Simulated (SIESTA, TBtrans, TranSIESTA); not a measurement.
# Green-function transport: 1 layer of Rh in Ta(100), on the host's in-plane sites, first of a series

How does the conductance change along a series of junctions, the first being 1 layer of Rh in Ta(100), on the host's in-plane sites? The current runs along the third cell vector; the first and last atoms are layers of the leads.

Calculated with SIESTA 5.4.2, TranSIESTA 5.4.2 and TBtrans 5.4.2; PBE, numerical atomic orbitals (DZP), PseudoDojo norm-conserving files converted to PSML; Green functions with half-infinite leads, in the first sound run; inputs show where later runs differ.

**1. Starting point**

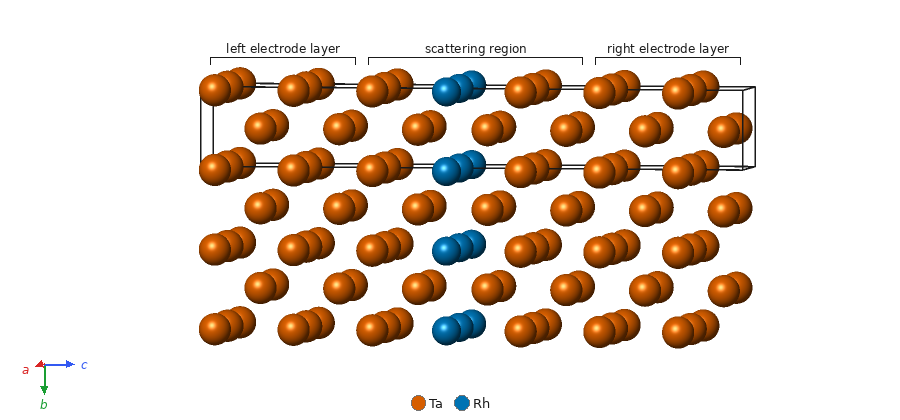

The starting structure, seen from the side, with the c axis across the page (tantalum orange, rhodium blue). 2×3×1 cells are drawn. Some periodic images of atoms are drawn too.

The cell holds 14 atoms: 13 Ta and 1 Rh. Cell: a = 3.320 Å, b = 3.320 Å, c = 22.854 Å, α = 90.0°, β = 90.0°, γ = 90.0°. Regions: left electrode layer, 4 atoms (4 Ta); scattering region, 6 atoms (5 Ta and 1 Rh); right electrode layer, 4 atoms (4 Ta). The structure's axis is c.

Structure file:

```xyz
14
Lattice="3.3200 0.0000 0.0000 0.0000 3.3200 0.0000 0.0000 0.0000 22.8543" Properties=species:S:1:pos:R:3 pbc="T T T"
Ta    0.0000    0.0000    0.8300
Ta    1.6600    1.6600    2.4900
Ta    0.0000    0.0000    4.1500
Ta    1.6600    1.6600    5.8100
Ta    0.0000    0.0000    7.4700
Ta    1.6600    1.6600    9.1300
Rh    0.0000    0.0000   10.5971
Ta    1.6600    1.6600   12.0643
Ta    0.0000    0.0000   13.7243
Ta    1.6600    1.6600   15.3843
Ta    0.0000    0.0000   17.0443
Ta    1.6600    1.6600   18.7043
Ta    0.0000    0.0000   20.3643
Ta    1.6600    1.6600   22.0243
```

**2. One principal layer of the lead**

The half-infinite leads enter through self-energies, which come from the Hamiltonian of one bulk principal layer. This run also gives the lead's Fermi level, to which the junction is matched.

ELEC.fdf reads:

```
SystemLabel ELEC
NumberOfAtoms 4
NumberOfSpecies 2
%block ChemicalSpeciesLabel
  1 73 Ta
  2 45 Rh
%endblock ChemicalSpeciesLabel
LatticeConstant 1.0 Ang
%block LatticeVectors
  3.320000 0.000000 0.000000
  0.000000 3.320000 0.000000
  0.000000 0.000000 6.640000
%endblock LatticeVectors
AtomicCoordinatesFormat Ang
%block AtomicCoordinatesAndAtomicSpecies
  0.000000 0.000000 0.830000 1
  1.660000 1.660000 2.490000 1
  0.000000 0.000000 4.150000 1
  1.660000 1.660000 5.810000 1
%endblock AtomicCoordinatesAndAtomicSpecies
XC.Functional GGA
XC.Authors PBE
PAO.BasisSize DZP
PAO.EnergyShift 0.01 Ry
PAO.SplitNorm 0.15
Mesh.Cutoff 300 Ry
ElectronicTemperature 300 K
Spin non-polarized
MaxSCFIterations 200
SCF.MustConverge true
SCF.DM.Tolerance 0.0001
SCF.H.Tolerance 0.001 eV
SCF.Mixer.Method Pulay
SCF.Mixer.Weight 0.05
SCF.Mixer.History 10
WriteMullikenPop 1
%block kgrid.MonkhorstPack
  8 0 0 0.0
  0 8 0 0.0
  0 0 14 0.0
%endblock kgrid.MonkhorstPack
Diag.ParallelOverK true
TS.HS.Save true
TS.DE.Save true
```

Launch:

```bash
OMP_NUM_THREADS=1 mpirun -n 4 siesta ELEC.fdf > s0.lead.out
```

What it wrote:

```text
[set-up: chosen lines alone; mixer, timer, moment and ruler lines and repeats of a warning are left out throughout]
                           *  WELCOME TO SIESTA  *
reinit: Reading from file ELEC.fdf
reinit: System Label: ELEC
Semicore shell(s) with  8 electrons included in the valence for Ta
Semicore shell(s) with  8 electrons included in the valence for Rh
%block PAO.Basis                 # Define Basis set
# WARNING: This information might be incomplete!
Ta                    5                    # Species label, number of l-shells
 n=5   0   1                         # n, l, Nzeta
   2.856
   1.000
 n=6   0   2                         # n, l, Nzeta
   6.776      5.012
   1.000      1.000
 n=5   1   1                         # n, l, Nzeta
   3.407
   1.000
 n=6   1   1                         # n, l, Nzeta
   6.776
   1.000
 n=5   2   2                         # n, l, Nzeta
   6.057      4.231
   1.000      1.000
Rh                    5                    # Species label, number of l-shells
 n=4   0   1                         # n, l, Nzeta
   2.635
   1.000
 n=5   0   2                         # n, l, Nzeta
   7.297      5.403
   1.000      1.000
 n=4   1   1                         # n, l, Nzeta
   2.985
   1.000
 n=5   1   1                         # n, l, Nzeta
   7.297
   1.000
 n=4   2   2                         # n, l, Nzeta
   4.772      3.173
   1.000      1.000
%endblock PAO.Basis
siesta: System type = bulk
initatomlists: Number of atoms, orbitals, and projectors:      4    76   128
redata: Spin configuration                          = none
redata: Mesh Cutoff                                 =   300.0000 Ry
redata: Max. number of SCF Iter                     =      200
Total number of electrons:    52.000000
siesta: k-grid: Number of k-points = 488
Attempting to read DM from file... Failed...
InitMesh: MESH = 36 x 36 x 72 = 93312
InitMesh: Mesh cutoff (required, used) =   300.000   324.961 Ry
[...]
iscf     Eharris(eV)        E_KS(eV)     FreeEng(eV)     dDmax    Ef(eV) dHmax(eV)
   scf:    1    -7079.882229    -7080.986430    -7080.995951  0.721360 -2.813639  5.249567
   scf:    2    -7081.614792    -7081.302763    -7081.312344  0.018899 -2.862036  4.854755
   scf:    3    -7084.345432    -7083.163192    -7083.175221  0.196154 -3.539033  0.037239
   scf:    4    -7083.164395    -7083.163971    -7083.176014  0.003818 -3.524208  0.073413
   scf:    5    -7083.165109    -7083.164562    -7083.176631  0.010390 -3.538685  0.011110
   scf:    6    -7083.164573    -7083.164568    -7083.176637  0.000229 -3.539358  0.008370
   scf:    7    -7083.164569    -7083.164569    -7083.176640  0.001043 -3.542762  0.001549
   scf:    8    -7083.164570    -7083.164570    -7083.176641  0.000102 -3.542394  0.000262
mix: Pulay -- inversion failed, > SVD [rank/size] 3 / 7
   scf:    9    -7083.164570    -7083.164570    -7083.176641  0.000012 -3.542338  0.000022
SCF Convergence by DM+H criterion
max |DM_out - DM_in|         :     0.0000124007
max |H_out - H_in|      (eV) :     0.0000222532
SCF cycle converged after 9 iterations
[...]
siesta: E_KS(eV) =            -7083.1646
[...]
Max    0.000000    constrained
[...]
siesta: Final energy (eV):
siesta:  Band Struct. =   -1572.856089
siesta:       Kinetic =    1859.616580
siesta:       Hartree =     801.902507
siesta:         Edftu =       0.000000
siesta:       Eso     =       0.000000
siesta:    Ext. field =       0.000000
siesta:         Exch. =   -1497.572006
siesta:         Corr. =    -111.235598
siesta:     Bulk bias =       0.000000
siesta:   Exch.-corr. =   -1608.807605
siesta:  Ion-electron =   -3929.164565
siesta:       Ion-ion =   -4206.711487
siesta:       Ekinion =       0.000000
siesta: D3 dispersion =       0.000000
siesta:         Total =   -7083.164570
siesta:         Fermi =      -3.542338
[...]
WARNING: BASIS_ENTHALPY and BASIS_HARRIS_ENTHALPY files are deprecated. They will be removed in future releases.
[...]
Mulliken Atomic Populations:
Atom #   charge [q] valence [e]  Species
     1     0.000000   13.000000  Ta
     2     0.000000   13.000000  Ta
     3    -0.000000   13.000000  Ta
     4    -0.000000   13.000000  Ta
--------------------
 Total     0.000000
[...]
Job completed
Job completed
```

The job ended after 15 s (4 MPI ranks of Arm Neoverse V1, shared host; peak memory 0.74 GiB).

This step gave:

| Quantity | Value |
| --- | --- |
| free energy | -7083.1766 eV |
| Fermi energy | -3.542 eV |
| orbitals | 76 |
| largest coupling past the next principal layer | 0 eV |

SIESTA lists orbital radii in bohr. The longest on the lead's atoms, 6.78 bohr, is 3.59 Å, so two such orbitals overlap up to 7.17 Å; the nearest atoms of layers two apart are 8.63 Å apart. The projectors of the pseudopotentials let the Hamiltonian reach a little farther than the overlap.

A principal layer may touch only the next one. The stored Hamiltonian has no element past the next layer.

(Continued in part 2 of 4.)

[Logs are printed without paths, hosts, clocks, repeated set-up lines and the standing remarks that a program may print on its own settings, such as how far it seeks lower states.]

[Hosts, paths, dates, database ids (printed as entryN), source tags and the programs' standing remarks are cut or masked in the printed files.]

[The hand estimate by Mott's formula is printed only where it lies within 25 % of the full integral.]
